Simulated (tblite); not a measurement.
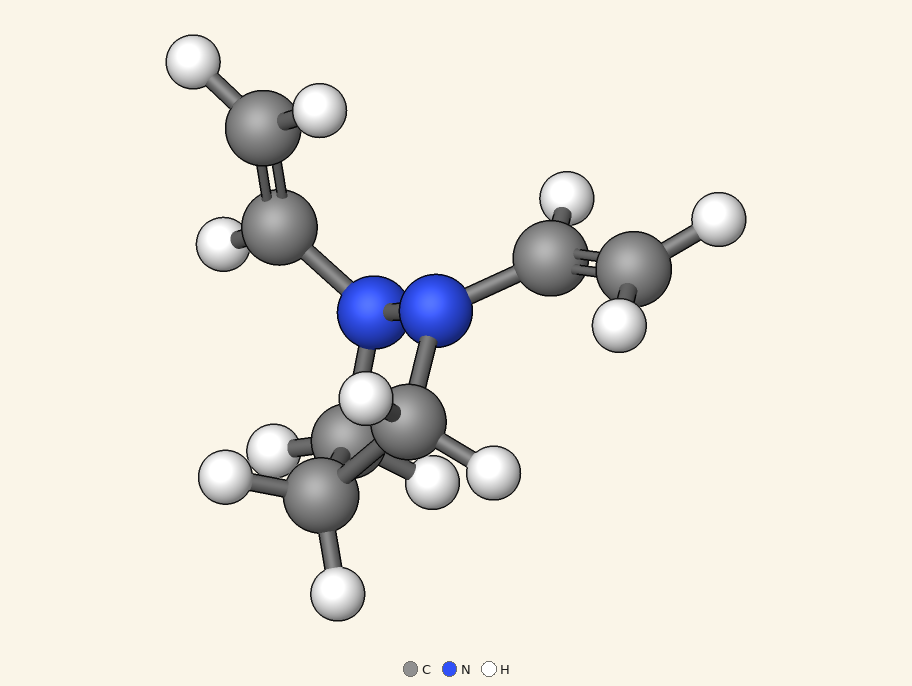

(Drawn from a calculation with tblite.)

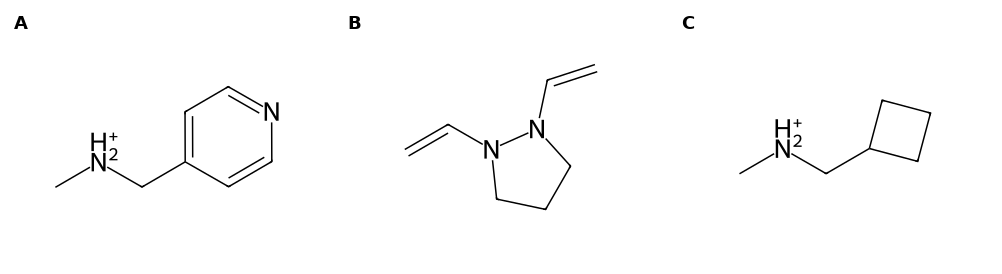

**The first picture shows one of the molecules drawn in the second. Which?**

B, `C=CN1CCCN1C=C`.

Cost: 3 timed runs behind this (inputs of 20 to 21 atoms) took 0.63 to 0.71 s of wall time each, on one thread of Arm Neoverse V1 or Intel Xeon 6975P-C. The hosts were shared with other jobs, which can slow a run.
